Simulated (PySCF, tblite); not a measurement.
# C₃H₆O₃: Lewis adducts, part 2 of 4

tblite 0.8.0 and PySCF 2.14.0. Atoms count from 0. Earlier steps stand in the parts before.

### 7 Optimising the geometry with GFN2-xTB

This step treats C₃H₇O₃−, `COC([O-])OC`.

Job settings and geometry (Å):

```
{"job": {"kind": "relax", "xc": "GFN2-xTB", "basis": "xTB"}, "charge": -1, "multiplicity": 1}
C      2.335500    -0.095400     0.063400
O      1.064800    -0.546800     0.539600
C      0.015800     0.002400     0.037500
O     -0.003200     0.883800    -0.830900
O     -1.083200    -0.532900     0.598500
C     -2.333200    -0.025900     0.119300
H      2.446200     0.989400     0.264300
H      3.099000    -0.658900     0.598500
H      2.404700    -0.259700    -1.017300
H     -3.103800    -0.593700     0.665500
H     -2.432800    -0.170600    -0.964300
H     -2.424100     1.041300     0.354700
H     -0.062800     0.817800     0.801900
```

Standard output:

```text
step      E/eV     max force
  0    -605.14225    9.286
  1    -607.93838    3.757
  2    -608.47547    2.246
  3    -608.73399    1.063
  4    -608.81226    0.756
  5    -608.85439    0.347
  6    -608.86375    0.253
  7    -608.87036    0.228
  8    -608.87595    0.251
  9    -608.87811    0.114
 10    -608.87879    0.070
 11    -608.87929    0.063
 12    -608.88005    0.120
 13    -608.88096    0.126
 14    -608.88198    0.104
 15    -608.88323    0.121
 16    -608.88525    0.136
 17    -608.88870    0.257
 18    -608.89354    0.312
 19    -608.89848    0.239
 20    -608.90296    0.153
 21    -608.90621    0.151
 22    -608.90991    0.262
 23    -608.91545    0.311
 24    -608.92234    0.251
 25    -608.92562    0.302
 26    -608.93173    0.312
 27    -608.93635    0.188
 28    -608.94050    0.142
 29    -608.94288    0.171
 30    -608.94524    0.148
 31    -608.94675    0.068
 32    -608.94743    0.051
 33    -608.94762    0.078
 34    -608.94780    0.032
 35    -608.94789    0.025
 36    -608.94799    0.034
 37    -608.94813    0.053
 38    -608.94837    0.063
 39    -608.94865    0.050
 40    -608.94893    0.042
 41    -608.94919    0.039
 42    -608.94944    0.049
 43    -608.94964    0.047
 44    -608.94977    0.029
 45    -608.94985    0.024
 46    -608.94993    0.025
 47    -608.95001    0.021
 48    -608.95010    0.023
 49    -608.95017    0.026
 50    -608.95022    0.023
 51    -608.95028    0.020
 52    -608.95033    0.021
 53    -608.95040    0.023
 54    -608.95047    0.023
 55    -608.95055    0.028
 56    -608.95064    0.035
 57    -608.95077    0.035
 58    -608.95093    0.034
 59    -608.95112    0.047
 60    -608.95135    0.057
 61    -608.95170    0.065
 62    -608.95237    0.085
 63    -608.95376    0.155
 64    -608.95584    0.202
 65    -608.95080    0.626
 66    -608.96048    0.193
 67    -608.96374    0.117
 68    -608.96598    0.370
 69    -608.96888    0.243
 70    -608.97865    0.251
 71    -608.98646    0.267
 72    -608.98673    0.259
 73    -608.99235    0.440
 74    -608.99652    0.241
 75    -609.00104    0.154
 76    -609.00735    0.414
 77    -609.01449    0.181
 78    -609.02288    0.182
 79    -609.02470    0.638
 80    -609.03607    0.181
 81    -609.04233    0.167
 82    -609.03538    0.838
 83    -609.05156    0.159
 84    -609.05518    0.151
 85    -609.05339    0.630
 86    -609.06129    0.131
 87    -609.06344    0.131
 88    -609.06909    0.436
 89    -609.07636    0.142
 90    -609.08340    0.147
 91    -609.09512    0.452
 92    -609.10235    0.240
 93    -609.10840    0.189
 94    -609.10839    0.556
 95    -609.12044    0.178
 96    -609.12418    0.133
 97    -609.12940    0.276
 98    -609.13192    0.137
 99    -609.13332    0.105
100    -609.13555    0.085
101    -609.13678    0.095
102    -609.13842    0.096
103    -609.13988    0.094
104    -609.14141    0.134
105    -609.14283    0.136
106    -609.14443    0.111
107    -609.14563    0.135
108    -609.14651    0.079
109    -609.14709    0.078
110    -609.14788    0.094
111    -609.14922    0.089
112    -609.15023    0.102
113    -609.15185    0.114
114    -609.15349    0.128
115    -609.15442    0.152
116    -609.15640    0.117
117    -609.15767    0.119
118    -609.16044    0.103
119    -609.16244    0.127
120    -609.16583    0.143
121    -609.16923    0.114
122    -609.16651    0.501
123    -609.17322    0.109
124    -609.17480    0.105
125    -609.17644    0.189
126    -609.17845    0.061
127    -609.17904    0.078
128    -609.17943    0.045
129    -609.17966    0.033
130    -609.17987    0.023
131    -609.17995    0.021
132    -609.18000    0.021
133    -609.18007    0.020
134    -609.18018    0.024
135    -609.18034    0.033
136    -609.18061    0.045
137    -609.18098    0.055
138    -609.18143    0.066
139    -609.18188    0.063
140    -609.18227    0.052
141    -609.18254    0.044
142    -609.18270    0.041
143    -609.18283    0.036
144    -609.18297    0.027
145    -609.18309    0.026
146    -609.18317    0.026
147    -609.18323    0.012
148    -609.18326    0.010
149    -609.18327    0.006
```

Relaxation path: (not every step is listed)

| step | energy from step 0 (eV) | largest force (eV/Å) |
| --- | --- | --- |
| 0 | 0.0000 | 9.2855 |
| 1 | -2.7961 | 3.7570 |
| 2 | -3.3332 | 2.2460 |
| 3 | -3.5917 | 1.0632 |
| 4 | -3.6700 | 0.7563 |
| 5 | -3.7121 | 0.3473 |
| 6 | -3.7215 | 0.2526 |
| 7 | -3.7281 | 0.2280 |
| 8 | -3.7337 | 0.2515 |
| 21 | -3.7640 | 0.1510 |
| 34 | -3.8056 | 0.0323 |
| 47 | -3.8078 | 0.0214 |
| 60 | -3.8091 | 0.0565 |
| 73 | -3.8501 | 0.4397 |
| 86 | -3.9190 | 0.1313 |
| 99 | -3.9911 | 0.1050 |
| 112 | -4.0080 | 0.1018 |
| 125 | -4.0342 | 0.1888 |
| 138 | -4.0392 | 0.0657 |
| 144 | -4.0407 | 0.0269 |
| 145 | -4.0408 | 0.0265 |
| 146 | -4.0409 | 0.0264 |
| 147 | -4.0410 | 0.0124 |
| 148 | -4.0410 | 0.0102 |
| 149 | -4.0410 | 0.0058 |

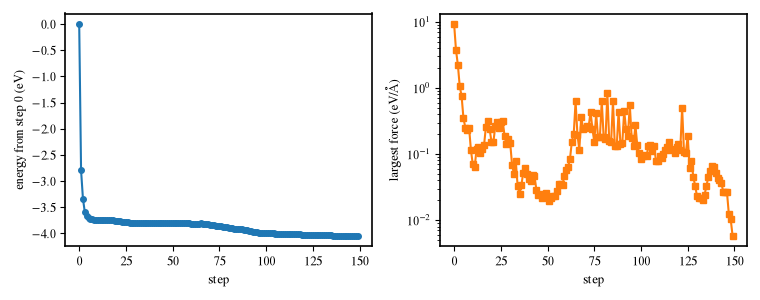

Energy and force, step by step.

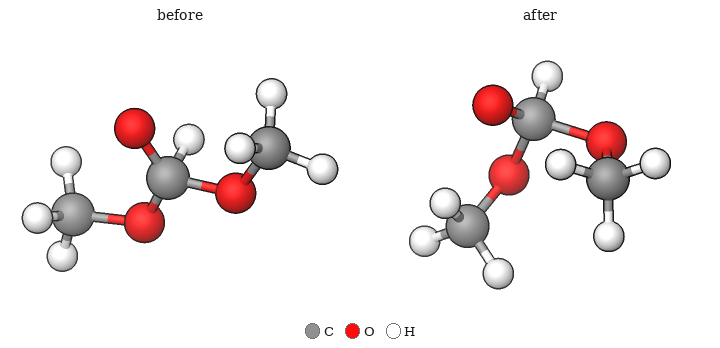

The geometry before (left) and after (right).

Distances of close pairs at the start and the end, largest changes first:

| bond | before (Å) | after (Å) | change (Å) |
| --- | --- | --- | --- |
| O1–C2 | 1.286 | 1.495 | +0.209 |
| C2–O4 | 1.345 | 1.495 | +0.150 |
| O4–C5 | 1.431 | 1.390 | -0.041 |
| C0–O1 | 1.430 | 1.390 | -0.040 |
| C0–H7 | 1.089 | 1.103 | +0.014 |
| C2–O3 | 1.237 | 1.251 | +0.014 |
| C0–H6 | 1.109 | 1.098 | -0.011 |
| C0–H8 | 1.095 | 1.100 | +0.005 |

The end geometry stands in the next job.

### 8 Harmonic vibrations with GFN2-xTB

Job settings and geometry (Å):

```
{"job": {"kind": "ir", "xc": "GFN2-xTB", "basis": "xTB"}, "charge": -1, "multiplicity": 1}
C      1.691191    -0.446098     0.065207
O      1.166424     0.509725     0.927970
C     -0.001294     1.240588     0.347701
O      0.015365     1.389017    -0.894341
O     -1.194759     0.529864     0.899345
C     -1.708650    -0.423872     0.027879
H      2.785524    -0.444143     0.150375
H      1.319117    -1.458388     0.296510
H      1.403382    -0.180719    -0.963038
H     -1.354582    -1.439657     0.272177
H     -1.392217    -0.165447    -0.993565
H     -2.804563    -0.409236     0.085803
H     -0.002247     2.149218     1.008705
```

Standard output:

```text
mode    cm-1     km/mol
  1      68.0      0.01
  2     111.2      9.49
  3     187.8      4.36
  4     219.1      0.31
  5     323.9     19.80
  6     338.4     11.20
  7     420.6      1.81
  8     523.3    123.37
  9     689.5    127.87
 10     691.7    396.77
 11     812.9    108.51
 12    1045.3     75.01
 13    1072.0    133.63
 14    1128.6     16.27
 15    1139.5     31.76
 16    1153.7      0.36
 17    1156.1     27.61
 18    1286.3     48.80
 19    1317.6     19.94
 20    1366.6     23.30
 21    1369.8      1.65
 22    1474.6      5.03
 23    1475.7    394.83
 24    1486.7     97.42
 25    1492.9      5.80
 26    1504.5     15.86
 27    2569.1    392.30
 28    2798.9     52.08
 29    2806.6    231.92
 30    2854.2      1.07
 31    2861.4     57.16
 32    2883.1    248.57
 33    2886.8     40.24
ZPE 260.285  H(298)-E 281.755  G(298)-E 179.519 kJ/mol  S 342.90 J/(mol K)
```

The strongest bands and the atoms that carry them (share of the mass-weighted mode):

| cm⁻¹ | km/mol | atoms |
| --- | --- | --- |
| 523 | 123.4 | O4 34 %, O1 34 %, O3 16 % |
| 690 | 127.9 | O1 28 %, O4 26 %, C2 21 %, O3 14 % |
| 692 | 396.8 | C2 71 %, O3 14 % |
| 1072 | 133.6 | C5 24 %, C0 24 %, O4 21 %, O1 20 % |
| 1476 | 394.8 | C2 42 %, O3 25 % |
| 2569 | 392.3 | H12 95 % |
| 2807 | 231.9 | H7 47 %, H9 39 % |
| 2883 | 248.6 | H6 58 %, H11 29 % |

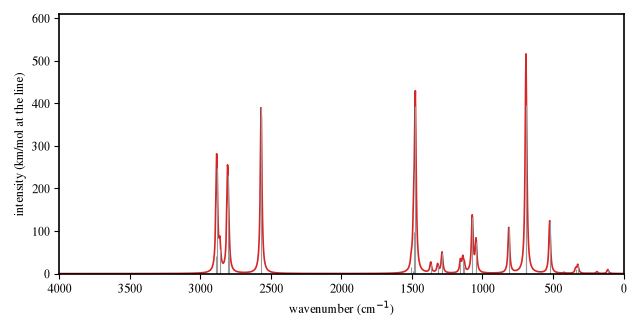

The infrared spectrum from these modes, unscaled. Lines are broadened to a width of 14 cm⁻¹ (Lorentzian).

### 9 Relaxing the molecule at PBE0-D3(BJ)/ma-def2-SVP

This step treats C3H7O3−, `COC([O-])OC`.

The job, as its differences from that of step 8:

```diff
@@ -1,2 +1,2 @@
-{"job": {"kind": "ir", "xc": "GFN2-xTB", "basis": "xTB"}, "charge": -1, "multiplicity": 1}
+{"job": {"xc": "PBE0", "basis": "ma-def2-SVP", "d3": "d3bj", "grid": 1, "kind": "geom"}, "charge": -1, "multiplicity": 1}
 C      1.691191    -0.446098     0.065207
```

Standard output:

```text
step   0  E = -343.58935229  max force = 0.025864
step   1  E = -343.59081410  max force = 0.004098
step   2  E = -343.59093549  max force = 0.001163
step   3  E = -343.59103642  max force = 0.001527
step   4  E = -343.59109626  max force = 0.001027
step   5  E = -343.59111282  max force = 0.000125
step   6  E = -343.59113387  max force = 0.002099
step   7  E = -343.59111998  max force = 0.003261
step   8  E = -343.59119319  max force = 0.002326
step   9  E = -343.59128243  max force = 0.000520
step  10  E = -343.59129098  max force = 0.001514
step  11  E = -343.59129378  max force = 0.001035
step  12  E = -343.59127681  max force = 0.000467
step  13  E = -343.59127672  max force = 0.000353
step  14  E = -343.59127504  max force = 0.000206
step  15  E = -343.59127400  max force = 0.000106
optimisation converged
```

Run time: 1.8 min. Hardware: 1 thread of Arm Neoverse V1, shared host; peak memory 0.59 GiB.

Along the way:

| step | energy from step 0 (eV) | largest force component (eV/Å) |
| --- | --- | --- |
| 0 | 0.0000 | 1.3300 |
| 1 | -0.0398 | 0.2107 |
| 2 | -0.0431 | 0.0598 |
| 3 | -0.0458 | 0.0785 |
| 4 | -0.0475 | 0.0528 |
| 5 | -0.0479 | 0.0064 |
| 6 | -0.0485 | 0.1079 |
| 7 | -0.0481 | 0.1677 |
| 8 | -0.0501 | 0.1196 |
| 9 | -0.0525 | 0.0267 |
| 10 | -0.0528 | 0.0779 |
| 11 | -0.0528 | 0.0532 |
| 12 | -0.0524 | 0.0240 |
| 13 | -0.0524 | 0.0182 |
| 14 | -0.0523 | 0.0106 |
| 15 | -0.0523 | 0.0055 |

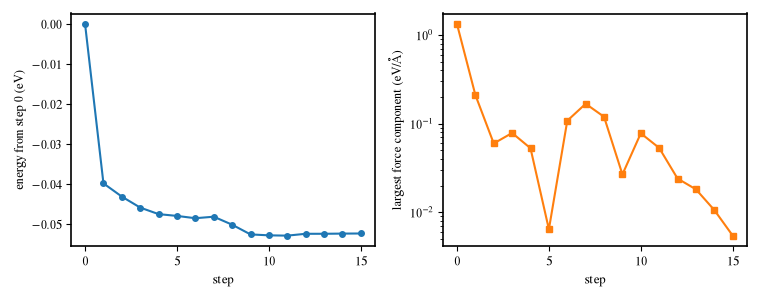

Energy and force, step by step.

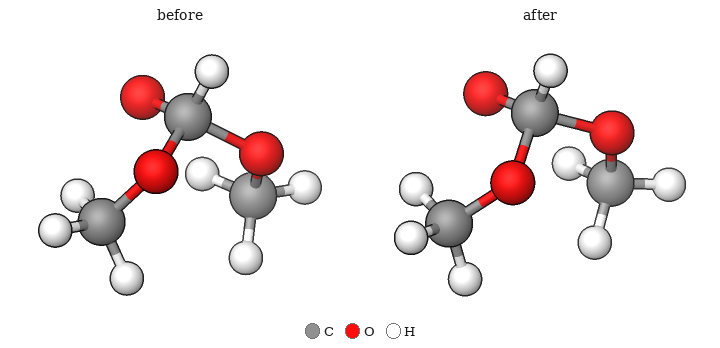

The geometry before (left) and after (right).

Distances of close pairs at the start and the end, largest changes first:

| bond | before (Å) | after (Å) | change (Å) |
| --- | --- | --- | --- |
| O1–C2 | 1.495 | 1.471 | -0.024 |
| C2–O4 | 1.495 | 1.515 | +0.021 |
| C2–O3 | 1.251 | 1.265 | +0.014 |
| C5–H11 | 1.098 | 1.110 | +0.013 |
| C5–H9 | 1.103 | 1.114 | +0.011 |
| C0–H7 | 1.103 | 1.112 | +0.009 |
| O4–C5 | 1.390 | 1.383 | -0.007 |
| C0–H6 | 1.098 | 1.105 | +0.007 |

The end geometry stands in the next job.

| at the end point | value |
| --- | --- |
| point group (found at 0.08 Å tolerance) | C1 |
| rotational constants (GHz, main isotopes) | 5.504, 2.869, 2.519 |

### 10 Harmonic vibrations (C3H7O3−): PBE0-D3(BJ)/ma-def2-SVP

Job settings and geometry (Å):

```
{"job": {"xc": "PBE0", "basis": "ma-def2-SVP", "d3": "d3bj", "grid": 2, "kind": "hessian"}, "charge": -1, "multiplicity": 1}
C      1.774541    -0.292141     0.160323
O      1.238505     0.781210     0.854582
C     -0.054784     1.235660     0.321387
O     -0.113415     1.389285    -0.932784
O     -1.038663     0.229508     0.883840
C     -1.711934    -0.543903    -0.044084
H      2.823012    -0.426004     0.482185
H      1.232008    -1.240616     0.366047
H      1.752483    -0.119574    -0.933009
H     -1.330271    -1.590133    -0.083717
H     -1.604701    -0.106674    -1.055688
H     -2.790088    -0.599135     0.214929
H     -0.247031     2.116115     0.986720
```

Standard output:

```text
coarse grid: 10856 points
cycle   1  E = -343.3007004726  dE =  6.607e-01  |g| = 1.037e+00  |ddm| = 3.650e+00
cycle   2  E = -342.7128797880  dE =  5.878e-01  |g| = 1.945e+00  |ddm| = 9.626e+00
cycle   3  E = -343.5084003313  dE = -7.955e-01  |g| = 2.726e-01  |ddm| = 9.031e+00
cycle   4  E = -343.5205562650  dE = -1.216e-02  |g| = 1.402e-01  |ddm| = 4.662e-01
cycle   5  E = -343.5240330923  dE = -3.477e-03  |g| = 3.338e-02  |ddm| = 1.706e-01
cycle   6  E = -343.5242472100  dE = -2.141e-04  |g| = 8.585e-03  |ddm| = 5.124e-02
cycle   7  E = -343.5242630542  dE = -1.584e-05  |g| = 1.279e-03  |ddm| = 1.274e-02
cycle   8  E = -343.5242632983  dE = -2.442e-07  |g| = 8.300e-04  |ddm| = 3.426e-03
final grid: 104856 points
cycle   9  E = -343.5912746612  dE = -1.820e-05  |g| = 1.305e-02  |ddm| = 5.278e-02
cycle  10  E = -343.5912404317  dE =  3.423e-05  |g| = 1.895e-02  |ddm| = 2.636e-02
cycle  11  E = -343.5913067341  dE = -6.630e-05  |g| = 9.632e-04  |ddm| = 1.687e-02
cycle  12  E = -343.5913069634  dE = -2.293e-07  |g| = 1.508e-04  |ddm| = 1.375e-03
cycle  13  E = -343.5913069676  dE = -4.189e-09  |g| = 7.205e-05  |ddm| = 3.191e-04
cycle  14  E = -343.5913069684  dE = -8.206e-10  |g| = 3.199e-05  |ddm| = 1.094e-04
cycle  15  E = -343.5913069686  dE = -1.944e-10  |g| = 2.448e-06  |ddm| = 3.548e-05
cycle  16  E = -343.5913069686  dE = -2.728e-12  |g| = 7.042e-07  |ddm| = 6.514e-06
converged SCF energy = -343.5913069686

mode    cm-1
  1      62.1
  2      87.5
  3     127.7
  4     150.6
  5     298.3
  6     346.9
  7     449.5
  8     523.2
  9     668.7
 10     781.3
 11     900.6
 12    1110.7
 13    1147.6
 14    1167.1
 15    1169.5
 16    1178.3
 17    1192.7
 18    1321.3
 19    1350.2
 20    1383.4
 21    1405.9
 22    1447.0
 23    1468.7
 24    1478.1
 25    1488.8
 26    1516.5
 27    2865.0
 28    2924.3
 29    2958.8
 30    2984.3
 31    3035.2
 32    3058.0
 33    3078.3
ZPE 269.915  H(298)-E 291.897  G(298)-E 187.915 kJ/mol  S 348.76 J/(mol K)
```

Run time: 6.4 min. Hardware: 1 thread of Arm Neoverse V1, shared host; peak memory 2 GiB.

Zero-point energy 269.92 kJ/mol (xTB gave 260.29).

### 11 Single point (C₃H₇O₃−): wB97X-D3(BJ)/ma-def2-TZVP

Geometry: PBE0-D3(BJ)/ma-def2-SVP.

The job, as its differences from that of step 10:

```diff
@@ -1,2 +1,2 @@
-{"job": {"xc": "PBE0", "basis": "ma-def2-SVP", "d3": "d3bj", "grid": 2, "kind": "hessian"}, "charge": -1, "multiplicity": 1}
+{"job": {"kind": "sp", "xc": "wB97X", "basis": "ma-def2-TZVP", "d3": "d3bj", "grid": 2}, "charge": -1, "multiplicity": 1}
 C      1.774541    -0.292141     0.160323
```

Standard output:

```text
coarse grid: 10856 points
cycle   1  E = -344.1923250778  dE =  7.996e-01  |g| = 1.159e+00  |ddm| = 2.443e+00
cycle   2  E = -344.1392626494  dE =  5.306e-02  |g| = 1.361e+00  |ddm| = 1.964e+00
cycle   3  E = -344.4455288306  dE = -3.063e-01  |g| = 8.861e-02  |ddm| = 1.118e+00
cycle   4  E = -344.4462553956  dE = -7.266e-04  |g| = 6.869e-02  |ddm| = 1.191e-01
cycle   5  E = -344.4470524244  dE = -7.970e-04  |g| = 8.458e-03  |ddm| = 5.489e-02
cycle   6  E = -344.4470704760  dE = -1.805e-05  |g| = 2.431e-03  |ddm| = 2.227e-02
cycle   7  E = -344.4470720601  dE = -1.584e-06  |g| = 8.979e-04  |ddm| = 5.717e-03
final grid: 104856 points
cycle   8  E = -344.4470224649  dE = -5.047e-05  |g| = 7.942e-03  |ddm| = 3.973e-02
cycle   9  E = -344.4470214234  dE =  1.041e-06  |g| = 8.396e-03  |ddm| = 8.575e-03
cycle  10  E = -344.4470322617  dE = -1.084e-05  |g| = 4.125e-04  |ddm| = 4.284e-03
cycle  11  E = -344.4470322909  dE = -2.917e-08  |g| = 3.332e-04  |ddm| = 8.185e-04
cycle  12  E = -344.4470323112  dE = -2.027e-08  |g| = 6.445e-05  |ddm| = 2.651e-04
cycle  13  E = -344.4470323124  dE = -1.171e-09  |g| = 2.614e-05  |ddm| = 1.250e-04
converged SCF energy = -344.4470323124
```

It took 20 s on 1 thread of Arm Neoverse V1, shared host; peak memory 1 GiB.

(Continued in part 3 of 4.)
